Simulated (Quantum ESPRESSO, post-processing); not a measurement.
# Al2O3(0001), one Al layer on each face, stepped through the number of units, part 6 of 13

Aim: how the results for Al2O3(0001), one Al layer on each face change with the number of units.

Quantum ESPRESSO 7.5; plane-wave DFT, PBE, GBRV ultrasoft pseudopotentials.

So far. Step 4 (Relaxing the ions, 2 units): The relaxation lowers the energy by 457 meV an atom. Step 8 (Electrostatic potential, 2 units): The slope in the vacuum is 0.100 eV/Å for an applied 0.10 V/Å, as it should be.

## Step 11: Electrostatic potential, 2 units

Contents of m0.r1.pot.in:

```
&inputpp
  prefix = 'm0.r1'
  outdir = './out'
  filplot = 'm0.r1.pot.dat'
  plot_num = 11
/
```

The run is started by

```
> OMP_NUM_THREADS=1 mpirun -n 8 pp.x -in m0.r1.pot.in > m0.r1.pot.out
```

Output:

```text
[banner, memory and clock lines left out]
Program POST-PROC v.7.5 starts
[citation notice left out]

[...]
./out/m0.r1.save/

[...]
negative rho (up, down):  9.528E-04 0.000E+00

     Adding external electric field

     Computed dipole along edir(3) :
        Dipole                0.1157 Ry au,          0.2940 Debye
        Dipole field          0.0005 Ry au,

        E field amplitude [Ha a.u.]:  1.9447E-03
        Potential amp.        0.1016 Ry
        Total length         36.1233 bohr

     Calling punch_plot, plot_num =  11

     Adding external electric field

     Computed dipole along edir(3) :
        Dipole                0.1157 Ry au,          0.2940 Debye
        Dipole field          0.0005 Ry au,

        E field amplitude [Ha a.u.]:  1.9447E-03
        Potential amp.        0.1016 Ry
        Total length         36.1233 bohr

     Writing data to file  m0.r1.pot.dat
     Message from routine chdens:
     namelist plot not found or invalid, exiting
```

Wall time 1.2 s (8 MPI ranks of Arm Neoverse N1, shared host); peak memory 0.13 GiB; 8.5 s of CPU time.

Numbers from this step:

- upper vacuum line continued to the top atoms, over the valence top: 5.436 eV
- slope of the potential below: 0.10000 eV/Å
- lower vacuum line continued to the bottom atoms, over the valence top: 5.709 eV

The potential energy, planar mean oscillates, so the rows of the table below give means over windows of 1 Å about each position, cut where the curve ends. Its maxima inside the range that stand out by 2 % of the span (Å: eV): 6.5: 5.47, 9.4: -4.72, 10.5: -4.67, 19.2: 6.23. Its minima: 8.8: -11.4, 10.0: -7.10, 11.1: -11.3.

Electrostatic potential energy of an electron, with the sawtooth; zero at the highest filled level of the SCF mesh. The potential energy, planar mean by z; means over each step:

```
z (Å)  potential energy, planar mean (eV)
    0                                4.95
    1                                4.95
    2                                5.05
    3                                5.15
    4                                5.25
    5                                5.35
    6                                5.44
    7                                5.35
    8                                1.87
    9                               -8.14
   10                               -5.98
   11                               -8.00
   12                                2.61
   13                                5.45
   14                                5.69
   15                                5.80
   16                                5.90
   17                                6.00
   18                                6.10
   19                                6.16
```

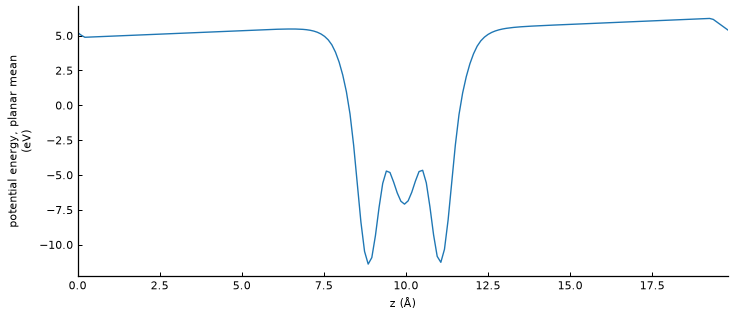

Potential energy, planar mean against z.

The slope in the vacuum is 0.100 eV/Å for an applied 0.10 V/Å, as it should be.

## Step 12: Response between 0 and 0.1 V/A, ions free, 2 units

The response with the ions free follows from the relaxed dipole.

Numbers from this step:

```
change of slope in the vacuum : 0.1000 eV/Å
polarisability a cell         : 8.814 Å³
sheet polarisability 4πα/A    : 5.517 Å
```

The change of the potential energy, second field less first oscillates, so the rows of the table below give means over windows of 2 Å about each position, cut where the curve ends. Its maxima inside the range that stand out by 2 % of the span (Å: eV): 8.0: 0.0616, 11.2: 0.0767, 19.2: 0.654. Its minima: 0.2: -0.697, 8.7: -0.0739, 11.9: -0.0611.

Table of change of the potential energy, second field less first by z; means over each step:

```csv
z (Å),"change of the potential energy, second field less first (eV)"
0,-0.632
2,-0.520
4,-0.320
6,-0.120
8,0.00295
10,0.00190
12,-0.00273
14,0.129
16,0.329
18,0.529
```

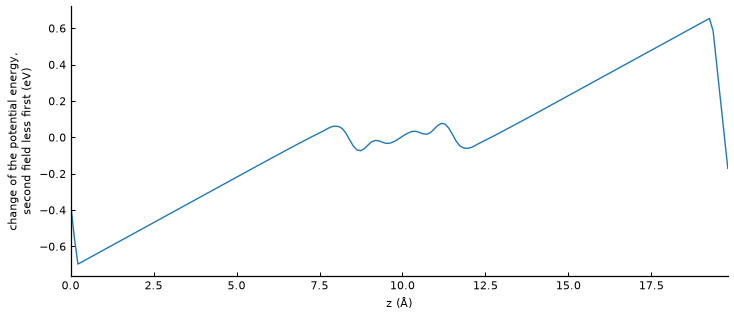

Change of the potential energy, second field less first, plotted against z.

## Step 13: Relaxation with pw.x, 3 units

System of this step: Al2O3(0001), one Al layer on each face, 3 units. The cell holds 15 atoms: 6 Al and 9 O. Cell: a = 4.815 Å, b = 4.815 Å, c = 22.102 Å, α = 90.0°, β = 90.0°, γ = 120.0°. It derives from Al2O3. Vacuum lies along c.

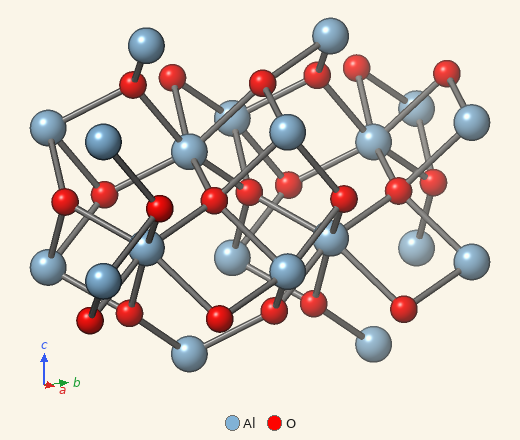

The cell of this step (aluminium light blue, oxygen red). 1×2×1 cells are drawn. Some periodic images of atoms are drawn too.

Contents of m1.relax.in:

```
&control
  prefix = 'm1.relax'
  outdir = './out'
  pseudo_dir = './pseudo'
  nstep = 90
  forc_conv_thr = 6e-05
  calculation = 'relax'
  etot_conv_thr = 1e-07
/
&system
  ibrav = 0
  nat = 15
  ntyp = 2
  ecutwfc = 40
  ecutrho = 200
  occupations = 'fixed'
/
&electrons
  conv_thr = 1e-10
  mixing_beta = 0.4
  electron_maxstep = 120
/
&ions
/
ATOMIC_SPECIES
  Al  26.9815  al_pbe_v1.uspp.F.UPF
  O   15.9990  o_pbe_v1.2.uspp.F.UPF
CELL_PARAMETERS angstrom
  4.81477010500000 0.00000000000000 0.00000000000000
  -2.40738505250000 4.16971322504447 0.00000000000000
  0.00000000000000 0.00000000000000 22.10193302875239
ATOMIC_POSITIONS crystal
  Al  0.333333333300 0.666666666700 0.362479942776
  O   0.360666666700 0.333333333300 0.400922148974
  O   0.666666666700 0.027333333300 0.400922148974
  O   0.972666666700 0.639333333300 0.400922148974
  Al  0.000000000000 0.000000000000 0.439364355172
  Al  0.666666666700 0.333333333300 0.461557793802
  O   0.306000000000 0.000000000000 0.500000000000
  O   0.000000000000 0.306000000000 0.500000000000
  O   0.694000000000 0.694000000000 0.500000000000
  Al  0.333333333300 0.666666666700 0.538442206198
  Al  0.000000000000 0.000000000000 0.560635644828
  O   0.027333333300 0.666666666700 0.599077851026
  O   0.333333333300 0.360666666700 0.599077851026
  O   0.639333333300 0.972666666700 0.599077851026
  Al  0.666666666700 0.333333333300 0.637520057224
K_POINTS automatic
  6 6 1 0 0 0
```

The run is started by

```
> OMP_NUM_THREADS=1 mpirun -n 8 pw.x -nk 2 -in m1.relax.in > m1.relax.out
```

Output:

```text
[banner, memory and clock lines left out]
Program PWSCF v.7.5 starts
[...]
Message from routine setup:
[...]
number of electrons       =        72.00
     number of Kohn-Sham states=           36
     kinetic-energy cutoff     =      40.0000  Ry
     charge density cutoff     =     200.0000  Ry
[...]
number of k points=     7
[...]
Dense  grid:   143175 G-vectors     FFT dimensions: (  45,  45, 192)
[...]
negative rho (up, down):  3.969E-04 0.000E+00
     Starting wfcs are   60 randomized atomic wfcs
[...]
negative rho (up, down):  4.448E-04 0.000E+00
[...]
estimated scf accuracy    <       5.11114123 Ry
[...]
negative rho (up, down):  5.682E-04 0.000E+00
[...]
estimated scf accuracy    <       0.26691369 Ry
[...]
negative rho (up, down):  6.279E-04 0.000E+00
[...]
estimated scf accuracy    <       0.23832025 Ry
[...]
negative rho (up, down):  6.698E-04 0.000E+00
[...]
estimated scf accuracy    <       0.12773945 Ry
[...]
negative rho (up, down):  7.611E-04 0.000E+00
[...]
estimated scf accuracy    <       0.10738230 Ry
[...]
negative rho (up, down):  8.042E-04 0.000E+00
[...]
estimated scf accuracy    <       0.00088244 Ry
[...]
negative rho (up, down):  8.247E-04 0.000E+00
[...]
estimated scf accuracy    <       0.00354524 Ry
[...]
negative rho (up, down):  8.331E-04 0.000E+00
[...]
estimated scf accuracy    <       0.00015953 Ry
[...]
negative rho (up, down):  8.410E-04 0.000E+00
[...]
estimated scf accuracy    <       0.00002227 Ry
[...]
negative rho (up, down):  8.453E-04 0.000E+00
[...]
estimated scf accuracy    <       0.00003407 Ry
[...]
negative rho (up, down):  8.478E-04 0.000E+00
[...]
estimated scf accuracy    <       0.00000781 Ry
[...]
negative rho (up, down):  8.487E-04 0.000E+00
[...]
estimated scf accuracy    <       0.00000085 Ry
[...]
negative rho (up, down):  8.492E-04 0.000E+00
[...]
estimated scf accuracy    <       0.00000029 Ry
[...]
negative rho (up, down):  8.496E-04 0.000E+00
[...]
estimated scf accuracy    <       0.00000001 Ry
[...]
negative rho (up, down):  8.499E-04 0.000E+00
[...]
estimated scf accuracy    <       0.00000001 Ry
[...]
negative rho (up, down):  8.500E-04 0.000E+00
[...]
estimated scf accuracy    <          1.1E-09 Ry
[...]
negative rho (up, down):  8.501E-04 0.000E+00
[...]
estimated scf accuracy    <          9.8E-10 Ry
[...]
negative rho (up, down):  8.502E-04 0.000E+00
[...]
estimated scf accuracy    <          2.4E-10 Ry
[...]
negative rho (up, down):  8.503E-04 0.000E+00
[...]
highest occupied level (ev):    -0.0030
!    total energy              =    -332.26728704 Ry
     estimated scf accuracy    <          3.6E-13 Ry
[...]
one-electron contribution =   -3228.57581432 Ry
     hartree contribution      =    1646.03399969 Ry
     xc contribution           =     -92.44106967 Ry
     ewald contribution        =    1342.71559727 Ry
     convergence has been achieved in  19 iterations
     negative rho (up, down):  8.503E-04 0.000E+00
[...]
Total force =     0.442075     Total SCF correction =     0.000000
[...]
negative rho (up, down):  1.742E-03 0.000E+00
[...]
negative rho (up, down):  1.112E-03 0.000E+00
[...]
estimated scf accuracy    <       0.02149030 Ry
[...]
negative rho (up, down):  9.535E-04 0.000E+00
[...]
estimated scf accuracy    <       0.00226106 Ry
[...]
negative rho (up, down):  9.104E-04 0.000E+00
[...]
estimated scf accuracy    <       0.00039260 Ry
[...]
negative rho (up, down):  9.041E-04 0.000E+00
[...]
estimated scf accuracy    <       0.00005879 Ry
[...]
negative rho (up, down):  9.005E-04 0.000E+00
[...]
estimated scf accuracy    <       0.00001013 Ry
[...]
negative rho (up, down):  8.994E-04 0.000E+00
[...]
estimated scf accuracy    <       0.00000124 Ry
[...]
negative rho (up, down):  9.004E-04 0.000E+00
[...]
estimated scf accuracy    <       0.00000016 Ry
[...]
negative rho (up, down):  9.014E-04 0.000E+00
[...]
estimated scf accuracy    <       0.00000017 Ry
[...]
negative rho (up, down):  9.024E-04 0.000E+00
[...]
estimated scf accuracy    <          5.4E-09 Ry
[...]
negative rho (up, down):  9.030E-04 0.000E+00
[...]
estimated scf accuracy    <          7.5E-10 Ry
[...]
negative rho (up, down):  9.039E-04 0.000E+00
[...]
highest occupied level (ev):    -0.4181
!    total energy              =    -332.43007746 Ry
     estimated scf accuracy    <          8.5E-11 Ry
[...]
one-electron contribution =   -3225.48672828 Ry
     hartree contribution      =    1644.06054721 Ry
     xc contribution           =     -92.71550866 Ry
     ewald contribution        =    1341.71161228 Ry
     convergence has been achieved in  11 iterations
     negative rho (up, down):  9.039E-04 0.000E+00
[...]
Total force =     0.291621     Total SCF correction =     0.000015
[...]
negative rho (up, down):  3.549E-03 0.000E+00
[...]
negative rho (up, down):  1.566E-03 0.000E+00
[...]
estimated scf accuracy    <       0.01692987 Ry
[...]
negative rho (up, down):  1.208E-03 0.000E+00
[...]
estimated scf accuracy    <       0.00192803 Ry
[...]
negative rho (up, down):  9.983E-04 0.000E+00
[...]
estimated scf accuracy    <       0.00045625 Ry
[...]
negative rho (up, down):  9.680E-04 0.000E+00
[...]
estimated scf accuracy    <       0.00007186 Ry
[...]
negative rho (up, down):  9.575E-04 0.000E+00
[...]
estimated scf accuracy    <       0.00001053 Ry
[...]
negative rho (up, down):  9.549E-04 0.000E+00
[...]
estimated scf accuracy    <       0.00000097 Ry
[...]
negative rho (up, down):  9.550E-04 0.000E+00
[...]
estimated scf accuracy    <       0.00000054 Ry
[...]
negative rho (up, down):  9.555E-04 0.000E+00
[...]
estimated scf accuracy    <       0.00000028 Ry
[...]
negative rho (up, down):  9.561E-04 0.000E+00
[...]
estimated scf accuracy    <          2.6E-09 Ry
[...]
negative rho (up, down):  9.564E-04 0.000E+00
[...]
estimated scf accuracy    <          5.9E-09 Ry
[...]
negative rho (up, down):  9.566E-04 0.000E+00
[...]
estimated scf accuracy    <          9.3E-10 Ry
[...]
negative rho (up, down):  9.568E-04 0.000E+00
[...]
estimated scf accuracy    <          7.5E-10 Ry
[...]
negative rho (up, down):  9.568E-04 0.000E+00
[...]
estimated scf accuracy    <          1.1E-10 Ry
[...]
estimated scf accuracy    <       0.00256747 Ry
[...]
negative rho (up, down):  1.172E-03 0.000E+00
[...]
estimated scf accuracy    <       0.00038803 Ry
[...]
negative rho (up, down):  1.135E-03 0.000E+00
[...]
estimated scf accuracy    <       0.00004909 Ry
[...]
negative rho (up, down):  1.121E-03 0.000E+00
[...]
estimated scf accuracy    <       0.00000480 Ry
[...]
negative rho (up, down):  1.115E-03 0.000E+00
[...]
estimated scf accuracy    <       0.00000055 Ry
[...]
negative rho (up, down):  1.114E-03 0.000E+00
[...]
estimated scf accuracy    <       0.00000007 Ry
[...]
negative rho (up, down):  1.114E-03 0.000E+00
[...]
estimated scf accuracy    <       0.00000001 Ry
[...]
negative rho (up, down):  1.114E-03 0.000E+00
[...]
estimated scf accuracy    <          1.8E-09 Ry
[...]
negative rho (up, down):  1.114E-03 0.000E+00
[...]
estimated scf accuracy    <          1.2E-10 Ry
[...]
negative rho (up, down):  1.115E-03 0.000E+00
[...]
highest occupied level (ev):    -2.5298
!    total energy              =    -332.63465419 Ry
     estimated scf accuracy    <          1.9E-11 Ry
[...]
one-electron contribution =   -3289.18344702 Ry
     hartree contribution      =    1671.05182738 Ry
     xc contribution           =     -93.31204828 Ry
     ewald contribution        =    1378.80901373 Ry
     convergence has been achieved in  10 iterations
     negative rho (up, down):  1.115E-03 0.000E+00
[...]
Total force =     0.048910     Total SCF correction =     0.000019
[...]
negative rho (up, down):  1.291E-03 0.000E+00
[...]
negative rho (up, down):  1.194E-03 0.000E+00
[...]
estimated scf accuracy    <       0.00279389 Ry
[...]
negative rho (up, down):  1.150E-03 0.000E+00
[...]
estimated scf accuracy    <       0.00027693 Ry
[...]
negative rho (up, down):  1.135E-03 0.000E+00
[...]
estimated scf accuracy    <       0.00004325 Ry
[...]
negative rho (up, down):  1.124E-03 0.000E+00
[...]
estimated scf accuracy    <       0.00000354 Ry
[...]
negative rho (up, down):  1.118E-03 0.000E+00
[...]
estimated scf accuracy    <       0.00000053 Ry
[...]
negative rho (up, down):  1.116E-03 0.000E+00
[...]
estimated scf accuracy    <       0.00000008 Ry
[...]
negative rho (up, down):  1.115E-03 0.000E+00
[...]
estimated scf accuracy    <       0.00000001 Ry
[...]
negative rho (up, down):  1.115E-03 0.000E+00
[...]
estimated scf accuracy    <          3.7E-09 Ry
[...]
negative rho (up, down):  1.115E-03 0.000E+00
[...]
estimated scf accuracy    <          1.2E-09 Ry
[...]
negative rho (up, down):  1.116E-03 0.000E+00
[...]
highest occupied level (ev):    -2.5359
!    total energy              =    -332.63811848 Ry
     estimated scf accuracy    <          2.4E-11 Ry
[...]
one-electron contribution =   -3312.96525883 Ry
     hartree contribution      =    1682.91653991 Ry
     xc contribution           =     -93.39100640 Ry
     ewald contribution        =    1390.80160684 Ry
     convergence has been achieved in  10 iterations
     negative rho (up, down):  1.116E-03 0.000E+00
[...]
Total force =     0.040211     Total SCF correction =     0.000012
[...]
negative rho (up, down):  1.187E-03 0.000E+00
[...]
negative rho (up, down):  1.153E-03 0.000E+00
[...]
estimated scf accuracy    <       0.00120534 Ry
[...]
negative rho (up, down):  1.133E-03 0.000E+00
[...]
estimated scf accuracy    <       0.00014655 Ry
[...]
negative rho (up, down):  1.125E-03 0.000E+00
[...]
estimated scf accuracy    <       0.00001825 Ry
[...]
negative rho (up, down):  1.119E-03 0.000E+00
[...]
estimated scf accuracy    <       0.00000189 Ry
[...]
negative rho (up, down):  1.116E-03 0.000E+00
[...]
estimated scf accuracy    <       0.00000037 Ry
[...]
negative rho (up, down):  1.114E-03 0.000E+00
[...]
estimated scf accuracy    <       0.00000005 Ry
[...]
negative rho (up, down):  1.114E-03 0.000E+00
[...]
estimated scf accuracy    <          7.9E-09 Ry
[...]
negative rho (up, down):  1.114E-03 0.000E+00
[...]
estimated scf accuracy    <          3.1E-09 Ry
[...]
negative rho (up, down):  1.114E-03 0.000E+00
[...]
highest occupied level (ev):    -2.5517
!    total energy              =    -332.64007192 Ry
     estimated scf accuracy    <          6.8E-11 Ry
[...]
one-electron contribution =   -3330.81917887 Ry
     hartree contribution      =    1691.84191855 Ry
     xc contribution           =     -93.45653839 Ry
     ewald contribution        =    1399.79372680 Ry
     convergence has been achieved in   9 iterations
     negative rho (up, down):  1.114E-03 0.000E+00
[...]
Total force =     0.031081     Total SCF correction =     0.000024
[...]
negative rho (up, down):  1.214E-03 0.000E+00
[...]
negative rho (up, down):  1.163E-03 0.000E+00
[...]
estimated scf accuracy    <       0.00093902 Ry
[...]
negative rho (up, down):  1.132E-03 0.000E+00
[...]
estimated scf accuracy    <       0.00016072 Ry
[...]
negative rho (up, down):  1.120E-03 0.000E+00
[...]
estimated scf accuracy    <       0.00001731 Ry
[...]
negative rho (up, down):  1.114E-03 0.000E+00
[...]
estimated scf accuracy    <       0.00000309 Ry
[...]
negative rho (up, down):  1.111E-03 0.000E+00
[...]
estimated scf accuracy    <       0.00000046 Ry
[...]
negative rho (up, down):  1.109E-03 0.000E+00
[...]
estimated scf accuracy    <       0.00000007 Ry
[...]
negative rho (up, down):  1.109E-03 0.000E+00
[...]
estimated scf accuracy    <          5.3E-09 Ry
[...]
negative rho (up, down):  1.109E-03 0.000E+00
[...]
estimated scf accuracy    <          5.1E-10 Ry
[...]
negative rho (up, down):  1.110E-03 0.000E+00
[...]
highest occupied level (ev):    -2.6172
!    total energy              =    -332.64137223 Ry
     estimated scf accuracy    <          6.3E-11 Ry
[...]
one-electron contribution =   -3347.85421162 Ry
     hartree contribution      =    1700.28113918 Ry
     xc contribution           =     -93.51795140 Ry
     ewald contribution        =    1408.44965161 Ry
     convergence has been achieved in   9 iterations
     negative rho (up, down):  1.110E-03 0.000E+00
[...]
Total force =     0.017182     Total SCF correction =     0.000036
[...]
negative rho (up, down):  1.160E-03 0.000E+00
[...]
negative rho (up, down):  1.136E-03 0.000E+00
[...]
estimated scf accuracy    <       0.00013875 Ry
[...]
negative rho (up, down):  1.120E-03 0.000E+00
[...]
estimated scf accuracy    <       0.00003559 Ry
[...]
negative rho (up, down):  1.111E-03 0.000E+00
[...]
estimated scf accuracy    <       0.00000507 Ry
[...]
negative rho (up, down):  1.106E-03 0.000E+00
[...]
estimated scf accuracy    <       0.00000090 Ry
[...]
negative rho (up, down):  1.106E-03 0.000E+00
[...]
estimated scf accuracy    <       0.00000036 Ry
[...]
negative rho (up, down):  1.105E-03 0.000E+00
[...]
estimated scf accuracy    <       0.00000035 Ry
[...]
negative rho (up, down):  1.105E-03 0.000E+00
[...]
estimated scf accuracy    <       0.00000008 Ry
[...]
negative rho (up, down):  1.105E-03 0.000E+00
[...]
estimated scf accuracy    <          2.6E-09 Ry
[...]
negative rho (up, down):  1.105E-03 0.000E+00
[...]
estimated scf accuracy    <          2.5E-10 Ry
[...]
negative rho (up, down):  1.105E-03 0.000E+00
[...]
highest occupied level (ev):    -2.6721
!    total energy              =    -332.64168662 Ry
     estimated scf accuracy    <          1.7E-11 Ry
[...]
one-electron contribution =   -3353.00624978 Ry
     hartree contribution      =    1702.76651204 Ry
     xc contribution           =     -93.53375823 Ry
     ewald contribution        =    1411.13180936 Ry
     convergence has been achieved in  10 iterations
     negative rho (up, down):  1.105E-03 0.000E+00
[...]
```

Elapsed: 7.6 min, on 8 MPI ranks; peak memory 0.86 GiB.

Step by step:

```
step  energy less that of the first step (eV)  largest force (eV/Å)
   1                                   0.0000                6.6088
   2                                  -2.2149                4.7181
   3                                  -3.5150                2.4525
   4                                  -4.3364                1.2339
   5                                  -4.8029                0.7148
   6                                  -4.9257                0.6274
   7                                  -4.9983                0.5054
   8                                  -5.0454                0.3599
   9                                  -5.0720                0.3595
  10                                  -5.0897                0.2025
  11                                  -5.0940                0.0823
  12                                  -5.0951                0.0471
  13                                  -5.0955                0.0352
  14                                  -5.0958                0.0183
  15                                  -5.0958                0.0073
  16                                  -5.0958                0.0033
  17                                  -5.0958                0.0020
  18                                  -5.0958                0.0010
  19                                  -5.0958                0.0003
```

The atoms that moved most (Å):

```
atom      dx      dy      dz  length
 Al1   0.000   0.000   0.853   0.853
Al15   0.000   0.000  -0.853   0.853
Al10   0.000   0.000   0.219   0.219
 Al6   0.000   0.000  -0.219   0.219
  O4  -0.035   0.079   0.016   0.088
 O13  -0.035  -0.079  -0.016   0.088
 O12  -0.051   0.070  -0.016   0.088
  O2  -0.051  -0.070   0.016   0.088
```

The relaxation lowers the energy by 340 meV an atom.

Read from the output:

```
free energy                    : -4525.8226 eV
valence top, on the run's zero : -2.726 eV
```

(Continued in part 7 of 13.)

[Logs are printed without paths, hosts, clocks, repeated set-up lines and the standing remarks that a program may print on its own settings, such as how far it seeks lower states.]

[Hosts, paths, dates, database ids (printed as entryN), source tags and the programs' standing remarks are cut or masked in the printed files.]

[Maps of the electrostatic potential energy from the unnamed code leave out the sawtooth potential of an applied field or a dipole correction, so their vacuum need not be flat; planar profiles and work functions include it.]
